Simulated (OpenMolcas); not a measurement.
# Run report: Si₅H₁₂, excited-state calculation (part 1 of 2)

The run: excited-state calculation of Si₅H₁₂, SMILES [SiH3][Si]([SiH3])([SiH3])[SiH3]. Method and program: NEVPT2/ANO-S-VDZP (OpenMolcas 26.06).

The geometry comes from this level: PBE0-D4/def2-TZVP.

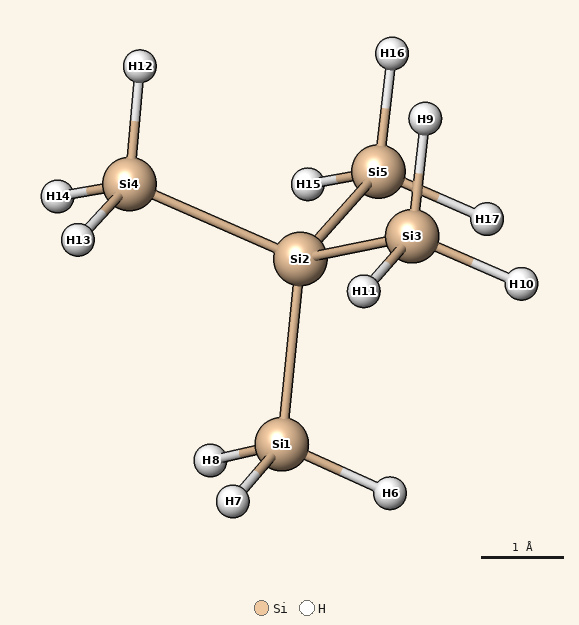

*The structure (ball-and-stick view, seen at a tilt; atoms are numbered from 1 in the order of the input).*

Bond lengths as drawn: H–Si 1.49 Å and Si–Si 2.34 Å.

## Input
```
&GATEWAY
Coord
17
angstrom
Si      -0.373100       1.166600      -1.986100
Si      -0.001900      -0.001100       0.002500
Si       2.215500       0.293800       0.674300
Si      -0.416100      -2.274200      -0.339800
Si      -1.431100       0.812800       1.661200
H       -0.119200       2.618800      -1.784800
H        0.535400       0.667300      -3.053500
H       -1.780200       0.986300      -2.434900
H        2.471100      -0.440400       1.942900
H        2.498300       1.738000       0.893800
H        3.142700      -0.220400      -0.369500
H       -0.165900      -3.037900       0.912300
H        0.474100      -2.804800      -1.407600
H       -1.830700      -2.482700      -0.751100
H       -2.850200       0.623200       1.256500
H       -1.199600       0.090200       2.941100
H       -1.188300       2.264000       1.882700
Basis
ANO-S-VDZP
Group
NoSym
RICD
&SEWARD
&RASSCF
FileOrb
$CurrDir/step2.RasOrb
Spin
1
Nactel
2 0 0
Inactive
40
Ras2
2
CIRoot
2 2 1
OrbListing
Nothing
&CASPT2
SC-NEVPT2
Multistate
all
```

Machine: 1 thread of Intel Xeon (Granite Rapids), 64 GiB of memory available, shared host.

Command:
```bash
export MOLCAS_MEM=1860
pymolcas step3.inp > step3.log
```

## Output
```
--- Start Module: gateway ---

                                              &GATEWAY

                       available to each process: 1.9 GB of memory, 1 thread

++    Symmetry information:
      ---------------------

                    Character Table for C1

                             E
                    a        1  x, y, xy, Rz, z, xz, Ry, yz, Rx, I
--

++    Basis set information:
      ----------------------

      Basis set label: SI.ANO-S...4S3P1D.

      Electronic valence basis set:
      ------------------
      Associated Effective Charge  14.000000 au
      Associated Actual Charge     14.000000 au
      Nuclear Model: Point charge

      Shell  nPrim  nBasis  Cartesian Spherical Contaminant
         s      13       4        X
         p      10       3        X
         d       4       1                 X

      Basis set label: H.ANO-S...2S1P.

      Electronic valence basis set:
      ------------------
      Associated Effective Charge   1.000000 au
      Associated Actual Charge      1.000000 au
      Nuclear Model: Point charge

      Shell  nPrim  nBasis  Cartesian Spherical Contaminant
         s       7       2        X
         p       3       1        X
--

++    Molecular structure info:
      -------------------------

                    ************************************************
                    **** Cartesian Coordinates / bohr, angstrom ****
                    ************************************************

     Center  Label                x              y              z                     x              y              z
        1      SI1             -0.705057       2.204554      -3.753185             -0.373100       1.166600      -1.986100
        2      SI2             -0.003590      -0.002079       0.004724             -0.001900      -0.001100       0.002500
        3      SI3              4.186688       0.555202       1.274242              2.215500       0.293800       0.674300
        4      SI4             -0.786315      -4.297615      -0.642129             -0.416100      -2.274200      -0.339800
        5      SI5             -2.704387       1.535969       3.139213             -1.431100       0.812800       1.661200
        6      H6              -0.225255       4.948815      -3.372783             -0.119200       2.618800      -1.784800
        7      H7               1.011759       1.261014      -5.770279              0.535400       0.667300      -3.053500
        8      H8              -3.364090       1.863837      -4.601294             -1.780200       0.986300      -2.434900
        9      H9               4.669702      -0.832235       3.671549              2.471100      -0.440400       1.942900
       10      H10              4.721103       3.284344       1.689037              2.498300       1.738000       0.893800
       11      H11              5.938842      -0.416496      -0.698254              3.142700      -0.220400      -0.369500
       12      H12             -0.313506      -5.740799       1.723997             -0.165900      -3.037900       0.912300
       13      H13              0.895919      -5.300304      -2.659978              0.474100      -2.804800      -1.407600
       14      H14             -3.459522      -4.691623      -1.419373             -1.830700      -2.482700      -0.751100
       15      H15             -5.386097       1.177677       2.374441             -2.850200       0.623200       1.256500
       16      H16             -2.266915       0.170453       5.557874             -1.199600       0.090200       2.941100
       17      H17             -2.245562       4.278340       3.557787             -1.188300       2.264000       1.882700

                    *************************************************
                    **** InterNuclear Distances / bohr, angstrom ****
                    *************************************************

     Atom centers         bohr        angstrom
   12 H12       4 SI4     2.811551        1.487809
   15 H15       5 SI5
   11 H11       3 SI3     2.811580        1.487824
    9 H9        3 SI3     2.811648        1.487860
   14 H14       4 SI4
    6 H6        1 SI1     2.811732        1.487905
    8 H8        1 SI1
   10 H10       3 SI3
   16 H16       5 SI5
    7 H7        1 SI1     2.811818        1.487950
   17 H17       5 SI5
   13 H13       4 SI4     2.811941        1.488015
    3 SI3       2 SI2     4.413692        2.335625
    4 SI4       2 SI2     4.413922        2.335747
    2 SI2       1 SI1     4.413974        2.335775
    5 SI5       2 SI2     4.414172        2.335879
   17 H17      16 H16     4.568975        2.417797
   13 H13      12 H12     4.569025        2.417824
   17 H17      15 H15     4.569178        2.417905
    7 H7        6 H6      4.569243        2.417939
    8 H8        7 H7
   16 H16      15 H15
   11 H11      10 H10     4.569274        2.417956
    8 H8        6 H6      4.569312        2.417976
   11 H11       9 H9      4.569325        2.417983
   14 H14      12 H12     4.569351        2.417996
   10 H10       9 H9      4.569379        2.418011
   14 H14      13 H13     4.569405        2.418025
--

            Nuclear Potential Energy            497.68530412 au

--- Stop Module: gateway /rc=_RC_ALL_IS_WELL_ ---

--- Start Module: seward ---

                                              &SEWARD

                       available to each process: 1.9 GB of memory, 1 thread

               SEWARD will generate:
                  Multipole Moment integrals up to order  2
                  Kinetic Energy integrals
                  Nuclear Attraction integrals (point charge)
                  One-Electron Hamiltonian integrals
                  Velocity integrals
                  Orbital angular momentum around ( -0.0025  -0.0007   0.0046 )
                  Velocity quadrupole around ( -0.0025  -0.0007   0.0046 )
                  RI decomposed two-electron repulsion integrals stored Cholesky style
                   - acCD auxiliary basis
                   - CD Threshold:   1.00E-04

                   Integrals are discarded if absolute value <: 1.00E-14
                   Integral cutoff threshold is set to       <: 1.00E-16

            Nuclear Potential Energy            497.68530412 au

      Basis set specifications :
      Symmetry species         a
      Basis functions          150

--- Stop Module: seward /rc=_RC_ALL_IS_WELL_ ---
--- Module seward spent 3 seconds ---

--- Start Module: rasscf ---

                                              &RASSCF

                       available to each process: 1.9 GB of memory, 1 thread

      Header of the ONEINT file:
      --------------------------

      OrdInt status: non-squared

      Cartesian coordinates in angstrom:
      -----------------------------------------------------
      No.  Label        X            Y            Z
      -----------------------------------------------------
       1   SI1       -0.37310000   1.16660000  -1.98610000
       2   SI2       -0.00190000  -0.00110000   0.00250000
       3   SI3        2.21550000   0.29380000   0.67430000
       4   SI4       -0.41610000  -2.27420000  -0.33980000
       5   SI5       -1.43110000   0.81280000   1.66120000
       6   H6        -0.11920000   2.61880000  -1.78480000
       7   H7         0.53540000   0.66730000  -3.05350000
       8   H8        -1.78020000   0.98630000  -2.43490000
       9   H9         2.47110000  -0.44040000   1.94290000
      10   H10        2.49830000   1.73800000   0.89380000
      11   H11        3.14270000  -0.22040000  -0.36950000
      12   H12       -0.16590000  -3.03790000   0.91230000
      13   H13        0.47410000  -2.80480000  -1.40760000
      14   H14       -1.83070000  -2.48270000  -0.75110000
      15   H15       -2.85020000   0.62320000   1.25650000
      16   H16       -1.19960000   0.09020000   2.94110000
      17   H17       -1.18830000   2.26400000   1.88270000
      -----------------------------------------------------
      Nuclear repulsion energy =  497.68530412

++    Wave function specifications:
      -----------------------------

      Number of closed shell electrons          80
      Number of electrons in active shells       2
      Max number of holes in RAS1 space          0
      Max nr of electrons in RAS3 space          0
      Number of inactive orbitals               40
      Number of active orbitals                  2
      Number of secondary orbitals             108
      Spin quantum number                      0.0
      State symmetry                             1
--

++    Orbital specifications:
      -----------------------

      Symmetry species                           1
                                                 a
      Frozen orbitals                            0
      Inactive orbitals                         40
      Active orbitals                            2
      RAS1 orbitals                              0
      RAS2 orbitals                              2
      RAS3 orbitals                              0
      Secondary orbitals                       108
      Deleted orbitals                           0
      Number of basis functions                150
--

++    CI expansion specifications:
      ----------------------------

      Number of CSFs                             3
      Number of spin combinations                3
      Number of determinants                     4
      Number of root(s) required                 2
      Root chosen for geometry opt.              2
      CI roots used                              1     2
      weights                                0.500 0.500
      highest root included in the CI            2
      max. size of the explicit Hamiltonian      3
--

++    Optimization specifications:
      ----------------------------

      RASSCF algorithm: LK RI/DF
      Maximum number of macro iterations       200
      Maximum number of SX iterations          100
      Threshold for RASSCF energy            1.000E-08
      Threshold for max MO rotation          1.000E-01
      Threshold for max BLB element          1.000E-04
      Level shift parameter                  5.000E-01
      Make Quasi-Newton update
--

      The MO-coefficients are taken from the file:
      step2.RasOrb
      Title: RASSCF average (pseudo-natural) orbitals

      Total molecular charge    0.00

      ************************************************************************************************************************
      *                                            Wave function control section                                             *
      ************************************************************************************************************************

                                         RASSCF iterations: Energy and convergence statistics
                                         ----------------------------------------------------

          iter iter root      energy       change     param      element    value   shift minimum  type update hh:mm:ss
 Nr of preliminary CI iterations:   1
      Total energies have been shifted. Add                -1000.00 au
        1   1    3    0  -451.53131992    0.00E+00   2.33E-05   42  45 1 -5.99E-06   0.28   0.00    SX    NO    0:00:01
        2   1    3    0  -451.53131992   -1.36E-09   2.31E-05   42  45 1 -5.92E-06   0.28   0.00    SX    NO    0:00:00
        3   1    3    0  -451.53131992   -1.04E-09   2.27E-05   42  45 1 -5.84E-06   0.28   0.00    SX    NO    0:00:00
        4   1    3    0  -451.53131992   -8.79E-10   2.23E-05   42  45 1 -5.74E-06   0.28   0.00    SX    NO    0:00:00
      Convergence after  4 iterations
        5   1    3    0  -451.53131992   -7.94E-10   2.23E-05   42  45 1 -5.63E-06   0.28   0.00    SX    NO    0:00:00

      ************************************************************************************************************************
                                                      Wave function printout:
                       occupation of active orbitals, and spin coupling of open shells (u,d: Spin up or down)
      ************************************************************************************************************************

      Note: transformation to natural orbitals
      has been made, which may change the order of the CSFs.

      printout of CI-coefficients larger than  0.05 for root  1
      energy=   -1451.673620
      conf/sym  11     Coeff  Weight
             1  20   0.99985 0.99970

      printout of CI-coefficients larger than  0.05 for root  2
      energy=   -1451.389020
      conf/sym  11     Coeff  Weight
             2  ud   1.00000 1.00000

      Natural orbitals and occupation numbers for root  1
      sym 1:   1.999397   0.000603

      Natural orbitals and occupation numbers for root  2
      sym 1:   1.000013   0.999987

      ************************************************************************************************************************
      *                                                    Final results                                                     *
      ************************************************************************************************************************

++    Final optimization conditions:
      ------------------------------

      Average CI energy                           -1451.53131992
      RASSCF energy for state  2                  -1451.38902002
      Super-CI energy                                -0.00000000
      RASSCF energy change                           -0.00000000
      Max change in MO coefficients              -2.220E-05
      Max non-diagonal density matrix element     2.235E-05
      Maximum BLB matrix element                 -5.626E-06
      (orbital pair  42,  45 in symmetry   1)
      Norm of electronic gradient            6.477E-02
--

      Final state energy(ies):
      ------------------------

::    RASSCF root number  1 Total energy:  -1451.67361982
::    RASSCF root number  2 Total energy:  -1451.38902002
      Von Neumann Entropy (Root   1) =  0.00396

      Mulliken population analysis for root number:  1
      -----------------------------------------------

++    Molecular charges:
      ------------------

      Mulliken charges per centre
      ---------------------------

                SI1     SI2     SI3     SI4     SI5     H6      H7      H8      H9      H10     H11     H12
      Total   13.7383 14.0672 13.8244 13.8204 13.7353  1.0759  1.0757  1.0759  1.0585  1.0614  1.0587  1.0591

      N-E      0.2617 -0.0672  0.1756  0.1796  0.2647 -0.0759 -0.0757 -0.0759 -0.0585 -0.0614 -0.0587 -0.0591

                H13     H14     H15     H16     H17
      Total    1.0592  1.0617  1.0762  1.0755  1.0765

      N-E     -0.0592 -0.0617 -0.0762 -0.0755 -0.0765

      Total electronic charge=   82.000000

      Total            charge=   -0.000000
--

      Expectation values of various properties for root number:  1
      -----------------------------------------------------------
```

The OpenMolcas run behind this (17 atoms in its input) took 19 s of wall time on one thread of Intel Xeon 6975P-C (Granite Rapids). The machine was shared with other jobs, which can slow a run.
